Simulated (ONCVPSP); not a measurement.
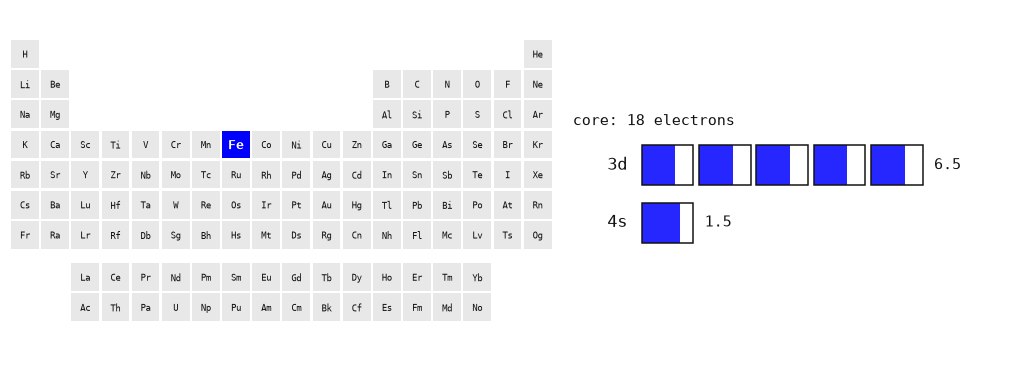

*Left, the place of iron in the periodic table; right, the valence shells of the reference configuration: a box for each of the 2l + 1 orbitals, shaded by the share of the shell that is filled, with the electron count at the right.*

# Run report: Fe, pseudopotential generation

- system: iron (Fe, Z = 26), core [Ar], reference valence 3d6.5 4s1.5, valence charge 8.
- method: ONCV potential, PBEsol, scalar-relativistic, made with ONCVPSP 4.0.1

## Results in brief

- outcome: generated, with a ghost state
- cutoffs needed: 410 Ha and more than the generator's table reaches (the cutoffs at which the residual kinetic energy of the hardest occupied pseudo-wave falls to 1 and 0.1 mHa per electron)
- ghost test: GHOST(-) flagged for s at -388.4 eV, p at -66.6 eV, d at -645.4 eV; GHOST(+) flagged for s at 9.7 eV
- largest excitation error: -88 meV (all-electron minus pseudo) for 3d6 4s0, out of 4 test configurations
- rms error of d²Exc/dni dnj: 11.00 mHa without and 0.40 mHa with the model core
- clearest signs, in the scattering phases, of states that the all-electron atom lacks: s near 0.4 Ha
- range over which the phases arctan(r R′/R) at the test radius agree within 0.05 rad (a looser test near the poles than one of phase shifts): s: up to about 0.2 Ha; p: up to about 2.4 Ha; d: over the whole range computed; f: not judged, local potential alone
- hardware: 1 CPU thread, shared host
- wall time: 4.8 s

## Remarks

The potential has a bound ghost state, so it can't be used as it stands. Warnings of the program, in the generation or the tests: wellstate: moderately localized bound state found for n= 4 l= 1.

## Input file
```
# ATOM AND REFERENCE CONFIGURATION
# atsym  z   nc   nv     iexc    psfile
  Fe 26.00    5    2  -116133      upf
#
#   n    l    f
    1    0    2.00
    2    0    2.00
    2    1    6.00
    3    0    2.00
    3    1    6.00
    3    2    6.50
    4    0    1.50
#
# PSEUDOPOTENTIAL AND OPTIMIZATION
# lmax
    2
#
#   l,   rc,      ep,       ncon, nbas, qcut
    0    2.65    0.00    3    6    2.20
    1    2.45    0.06    5    8    2.90
    2    0.85    0.00    3    7    8.10
#
# LOCAL POTENTIAL
# lloc, lpopt,  rc(5),   dvloc0
    4    5    0.55    2.00
#
# VANDERBILT-KLEINMAN-BYLANDER PROJECTORs
# l, nproj, debl
    0    1    3.60
    1    2    0.90
    2    3    2.50
#
# MODEL CORE CHARGE
# icmod, fcfact, rcfact
    4    0.45    0.00
#
# LOG DERIVATIVE ANALYSIS
# epsh1, epsh2, depsh
   -2.00    5.00    0.02
#
# OUTPUT GRID
# rlmax, drl
    6.00    0.01
#
# TEST CONFIGURATIONS
# ncnf
    4
# nvcnf
#   n    l    f
    2
    3    2    6.00
    4    0    2.00
#
    2
    3    2    6.00
    4    0    1.00
#
    2
    3    2    6.00
    4    0    0.00
#
    2
    3    2    6.00
    4    0    1.50
#
```

Command:
```bash
oncvpsp.x < Fe.dat > Fe.out
```

## Log (extracts)
```
ONCVPSP  (Optimized Norm-Conservinng Vanderbilt PSeudopotential)
scalar-relativistic version 4.0.1

#   n    l    f        energy (Ha)
    1    0    2.00    -2.5684982E+02
    2    0    2.00    -2.9989786E+01
    2    1    6.00    -2.5549889E+01
    3    0    2.00    -3.3552366E+00
    3    1    6.00    -2.1143723E+00
    3    2    6.50    -2.0234432E-01
    4    0    1.50    -1.7472796E-01

Reference configufation results
  iterations    37
  all-electron total energy (Ha)   -1.27128942D+03

Begin loop to  construct optimized pseudo wave functions
and semi-local pseudopoentials for all angular momenta

Calculating optimized projector #   1

 for l=   0

    Fraction of norm inside rc  0.419471
    Optimizing pswf for qcut=   2.20 a_B^-1,  ecut=   2.42 Ha
    Residual kinetic energy error=  2.03D-03 Ha

    Energy error per electron        Cutoff
         Ha          eV             Ha
         0.01000     0.27211        1.23
         0.00100     0.02721        3.69
         0.00010     0.00272       12.66
         0.00001     0.00027       25.89

WARNING wellstate: moderately localized bound state found for n= 4 l=  1
WARNING scattering state with energy  0.05000000
WARNING will be used for the first projector

   Wellstate for l =  1  n =  4
     eigenvalue =   0.0500
     asymptotic potential =   0.5500
     half-point radius =  4.9557

   Wellstate for l =  1  n =  5
     eigenvalue =   0.9500
     asymptotic potential =   1.4500
     half-point radius =  4.3629

Calculating optimized projector #   1

 for l=   1

    Fraction of norm inside rc  0.271810
    Optimizing pswf for qcut=   2.91 a_B^-1,  ecut=   4.23 Ha
    Residual kinetic energy error=  2.81D-04 Ha

    Energy error per electron        Cutoff
         Ha          eV             Ha
         0.01000     0.27211        0.92
         0.00100     0.02721        2.97
         0.00010     0.00272        6.06
         0.00001     0.00027       24.52

Calculating optimized projector #   2

 for l=   1

    Fraction of norm inside rc  0.296920
    Optimizing pswf for qcut=   2.91 a_B^-1,  ecut=   4.23 Ha
    Residual kinetic energy error=  1.10D-02 Ha

    Energy error per electron        Cutoff
         Ha          eV             Ha
         0.01000     0.27211        4.97
         0.00100     0.02721       34.38
         0.00010     0.00272       42.01
         0.00001     0.00027       46.69

   Wellstate for l =  2  n =  5
     eigenvalue =   2.2977
     asymptotic potential =   2.7977
     half-point radius =  3.2994

   Wellstate for l =  2  n =  5
     eigenvalue =   4.7977
     asymptotic potential =   5.2977
     half-point radius =  2.1980

Calculating optimized projector #   1

 for l=   2

    Fraction of norm inside rc  0.386432
    Optimizing pswf for qcut=   8.09 a_B^-1,  ecut=  32.70 Ha
    Residual kinetic energy error=  3.17D-01 Ha

    Energy error per electron        Cutoff
         Ha          eV             Ha
         0.01000     0.27211      244.03
         0.00100     0.02721      409.93

Calculating optimized projector #   2

 for l=   2

    Fraction of norm inside rc  0.061011
    Optimizing pswf for qcut=   8.09 a_B^-1,  ecut=  32.70 Ha
    Residual kinetic energy error=  1.14D-01 Ha

    Energy error per electron        Cutoff
         Ha          eV             Ha
         0.01000     0.27211       57.01
         0.00100     0.02721      332.12
         0.00010     0.00272      574.29

Calculating optimized projector #   3

 for l=   2

    Fraction of norm inside rc  0.064694
    Optimizing pswf for qcut=   8.09 a_B^-1,  ecut=  32.70 Ha
    Residual kinetic energy error=  2.70D-01 Ha

    Energy error per electron        Cutoff
         Ha          eV             Ha
         0.01000     0.27211       63.06
         0.00100     0.02721      316.33
         0.00010     0.00272      582.98

Construct Vanderbilt / Kleinmman-Bylander projectors

B matrix Hermiticity error, ll=   1
   1   2    3.5288E-05

  Orthonormal projector coefficients  8.7606E+00  1.3895E+00

B matrix Hermiticity error, ll=   2
   1   2   -2.4033E-04
   1   3   -5.5390E-04
   2   3   -1.3750E-04

  Orthonormal projector coefficients -2.6165E+02 -3.7231E+01 -1.2664E+01

Model core correction analysis
  based on d2Exc/dn_idn_j

d2excae - all-electron derivatives

   -2.422559D-02   -8.042221D-03
   -8.039145D-03   -3.368451D-02

d2excps - pseudofunction derivatives with no core correction

   -4.611632D-02   -9.571181D-03
   -9.568068D-03   -3.325586D-02

rms 2nd derivative error    1.100071E-02

rmatch, rhocmatch    1.2533    2.1893

Coarse scan for minimum error
  matrix elements: rms 2nd-derivative errors (mHa)
  column index : amplitude prefactor to rhocmatch
  row index : scale prefactor to rmatch

         1.500  2.000  2.500  3.000  3.500  4.000  4.500  5.000  5.500  6.000

  1.0    9.821  9.491  9.176  8.873  8.579  8.295  8.019  7.751  7.493  7.243
  1.1    9.502  9.086  8.693  8.317  7.958  7.613  7.281  6.964  6.658  6.365
  1.2    9.166  8.663  8.193  7.749  7.329  6.929  6.549  6.187  5.842  5.513
  1.3    8.820  8.235  7.694  7.190  6.716  6.271  5.850  5.453  5.077  4.721
  1.4    8.476  7.817  7.215  6.660  6.144  5.664  5.215  4.794  4.399  4.029
  1.5    8.145  7.424  6.774  6.182  5.639  5.139  4.678  4.252  3.859  3.497
  1.6    7.840  7.073  6.393  5.784  5.236  4.742  4.298  3.901  3.549  3.243
  1.7    7.576  6.786  6.104  5.510  4.994  4.550  4.173  3.861  3.612  3.425
  1.8    7.374  6.598  5.956  5.427  4.997  4.660  4.409  4.235  4.133  4.093
  1.9    7.266  6.555  6.010  5.603  5.316  5.133  5.039  5.018  5.058  5.144

Nelder-Mead iteration
 converged in  25 steps
amplitude prefactor, scale prefactor
   27.7365    1.0842

Optimized Teter model core charge

d2excps - pseudofunction derivatives with core correction

   -2.423510D-02   -8.274212D-03
   -8.271163D-03   -3.295270D-02

rms 2nd derivative error    4.010275E-04

Pseudoatom total energy  -21.602996

Diagnostic tests using Vanderbilt-Kleinman-Bylander pseudopotentials
  1 or more projectors used as specified by nproj input data

   l    rcore       rmatch      e in        delta e   norm test  slope test

   0   2.6631799   2.7440398  -0.1747280   0.0000253   1.0000169   1.0006722

   1   2.4639208   2.5387308   0.0500000   0.0000010   1.0000502   1.0000502
   1   2.4639208   2.5387308   0.9500000   0.0000016   1.0000898   1.0000898

   2   0.8546419   0.8805906  -0.2023443  -0.0011432   0.9995255   0.9944644
   2   0.8546419   0.8805906   2.2976557  -0.0020717   1.0000295   1.0000295
   2   0.8546419   0.8805906   4.7976557   0.0001147   1.0000581   1.0000581

 Testing for bound ghosts
   n   l    E NL Schr. Eq   E Basis Diag.   E Cutoff

       0                      -14.272266     10.70  WARNING - GHOST(-)
   1   0       -0.174703       -0.172283     10.70

       1                       -2.447555     49.47  WARNING - GHOST(-)
   2   1       -0.038332       -0.014148     49.47

       2                      -23.717844    470.36  WARNING - GHOST(-)
   3   2       -0.203488       -0.124982    470.36

 Testing for highly-localized positive-energy ghosts
       l    <radius>/rc     E Basis Diag.   E Cutoff

       0        0.658081        0.357144     10.70  WARNING - GHOST(+)

Test configuration 0

   n   l     f        eae           eps        diff
   1   0  2.0000 -256.84981582
   2   0  2.0000  -29.98978589
   2   1  6.0000  -25.54988884
   3   0  2.0000   -3.35523664
   3   1  6.0000   -2.11437228
   3   2  6.5000   -0.20234432   -0.20348755   -1.14D-03
   4   0  1.5000   -0.17472796   -0.17470268    2.53D-05

    Total energies and differences
      AE_ref= -1.27128942D+03  AE_tst= -1.27128942D+03  dif=  0.00D+00
      PS_ref= -2.16029957D+01  PS_tst= -2.16029957D+01  dif=  2.84D-14
      PSP excitation error= -2.84D-14

Test configuration 1

   n   l     f        eae           eps        diff
   1   0  2.0000 -256.93999139
   2   0  2.0000  -30.09185367
   2   1  6.0000  -25.65082166
   3   0  2.0000   -3.44584960
   3   1  6.0000   -2.20217663
   3   2  6.0000   -0.27670153   -0.27592485    7.77D-04
   4   0  2.0000   -0.19517115   -0.19408398    1.09D-03

    Total energies and differences
      AE_ref= -1.27128942D+03  AE_tst= -1.27126255D+03  dif=  2.69D-02
      PS_ref= -2.16029957D+01  PS_tst= -2.15756249D+01  dif=  2.74D-02
      PSP excitation error= -5.01D-04

Test configuration 2

   n   l     f        eae           eps        diff
   1   0  2.0000 -257.25570167
   2   0  2.0000  -30.40051449
   2   1  6.0000  -25.96007877
   3   0  2.0000   -3.75938055
   3   1  6.0000   -2.51620227
   3   2  6.0000   -0.58740719   -0.58454801    2.86D-03
   4   0  1.0000   -0.45300999   -0.45295685    5.31D-05

    Total energies and differences
      AE_ref= -1.27128942D+03  AE_tst= -1.27094116D+03  dif=  3.48D-01
      PS_ref= -2.16029957D+01  PS_tst= -2.12550426D+01  dif=  3.48D-01
      PSP excitation error=  3.07D-04

Test configuration 3

   n   l     f        eae           eps        diff
   1   0  2.0000 -257.62357978
   2   0  2.0000  -30.75760549
   2   1  6.0000  -26.31807394
   3   0  2.0000   -4.12224129
   3   1  6.0000   -2.87930493
   3   2  6.0000   -0.94389686   -0.95187457   -7.98D-03

    Total energies and differences
      AE_ref= -1.27128942D+03  AE_tst= -1.27034890D+03  dif=  9.41D-01
      PS_ref= -2.16029957D+01  PS_tst= -2.06592377D+01  dif=  9.44D-01
      PSP excitation error= -3.24D-03

Test configuration 4

   n   l     f        eae           eps        diff
   1   0  2.0000 -257.09052646
   2   0  2.0000  -30.23933178
   2   1  6.0000  -25.79855845
   3   0  2.0000   -3.59562685
   3   1  6.0000   -2.35221085
   3   2  6.0000   -0.42543556   -0.42321044    2.23D-03
   4   0  1.5000   -0.32009245   -0.31912207    9.70D-04

    Total energies and differences
      AE_ref= -1.27128942D+03  AE_tst= -1.27113414D+03  dif=  1.55D-01
      PS_ref= -2.16029957D+01  PS_tst= -2.14477377D+01  dif=  1.55D-01
      PSP excitation error=  2.25D-05
```

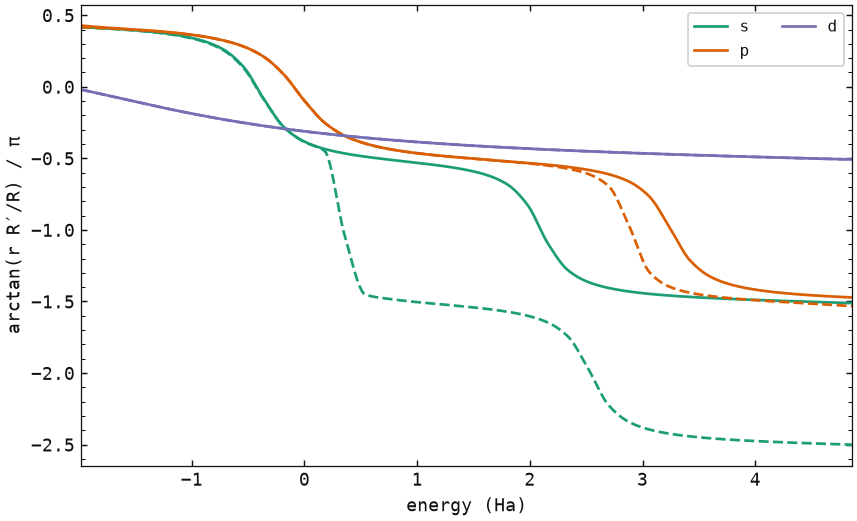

*Unwrapped phase arctan(r R′/R) in units of π against energy, all-electron (solid) and pseudo (dashed); the pseudo phase is matched to the all-electron one at the reference energy. Here R(r) is the radial function. Not drawn: f: not judged.*

- Range over which the phases agree within 0.05 rad: s: up to about 0.2 Ha; p: up to about 2.4 Ha; d: over the whole range drawn.
- Poles, where the radial function vanishes at the test radius: s: all-electron at 0.7 and 4.4 Ha, pseudo at 0.3, 0.9 and 4.8 Ha; p: all-electron at 1.5 Ha, pseudo at 1.5 and 4.2 Ha; d: all-electron at 4.5 Ha, pseudo at 4.5 Ha.
- Ghost states: Going away from the reference energies, the phases part by more than π/2 in: s at about 0.3 Ha (above its reference energy, pseudo phase lower, at the flagged ghost); p at about 3.0 Ha (above its reference energy, pseudo phase lower). Such a step is either a state that only one of the two atoms has or an ordinary level shifted in energy. The separate test gives: GHOST(-) flagged for s at -388.4 eV, p at -66.6 eV, d at -645.4 eV; GHOST(+) flagged for s at 9.7 eV. The bound ghosts lie below the range of the plot.

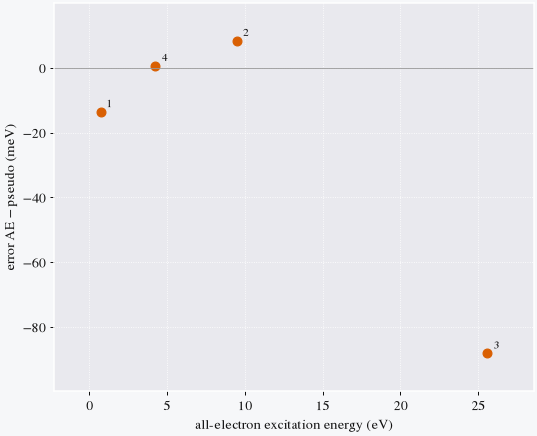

*Errors, all-electron minus pseudo, of the energies of valence configurations relative to the unpolarised reference 3d6.5 4s1.5. Points: 1 = 3d6 4s2; 2 = 3d6 4s1; 3 = 3d6 4s0; 4 = 3d6 4s1.5.*

- Worst configuration: 3d6 4s0 (charge +2): the error is -88 meV on an all-electron energy of +25.59 eV relative to the reference, or 0.34 %.
- Errors in meV: 3d6 4s2: -14; 3d6 4s1: +8.4; 3d6 4s0: -88; 3d6 4s1.5: +0.6. The potential isn't sound: its ghost test gives GHOST(-) flagged for s at -388.4 eV, p at -66.6 eV, d at -645.4 eV; GHOST(+) flagged for s at 9.7 eV.

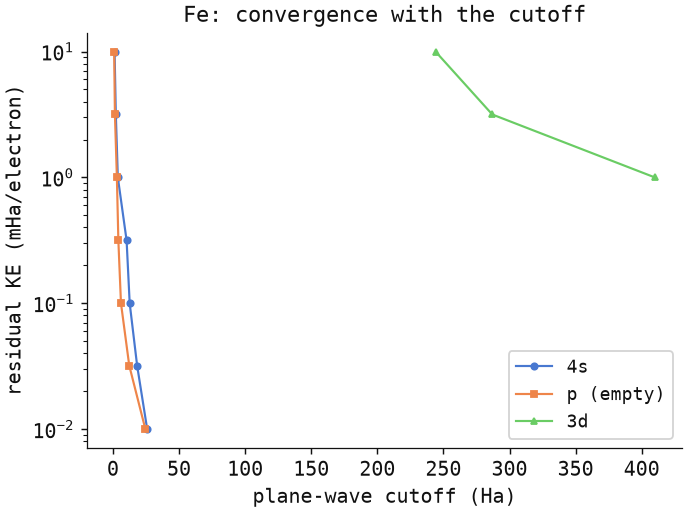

*Residual kinetic energy of the pseudo-waves (the first of each channel, and further valence shells) beyond the plane-wave cutoff, as the generator prints it.*

- Cutoffs for the occupied states: 410 Ha for 1 mHa and more than the generator's table reaches for 0.1 mHa per electron. The first is set by 3d.
- Cutoffs for 1 mHa per electron: 3d: 410 Ha; 4s: 3.7 Ha; p (empty): 3.0 Ha.
- Hardest wave at 1 mHa per electron: 3d, with rc = 0.85 bohr and qcut = 8.1 1/bohr. The optimisation minimises, but can't always remove, the kinetic energy above qcut²/2 = 32.8 Ha, and a larger rc would as a rule soften the wave at some cost in transferability.

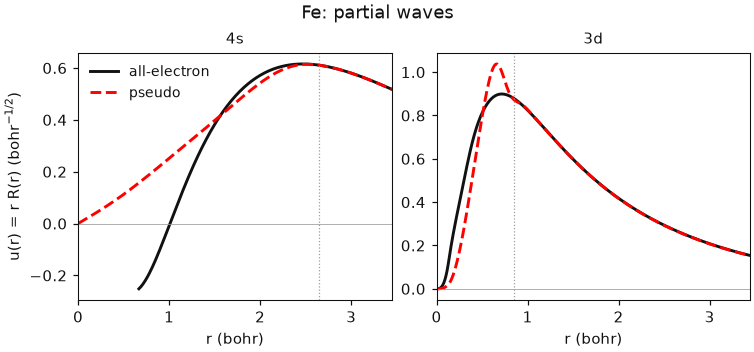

*Pseudo-waves (dashed) against the all-electron radial functions (solid). Dotted lines mark the matching radii. The innermost oscillations of some all-electron curves aren't drawn.*

Pseudo-waves: 4s has no node; 3d has no node.
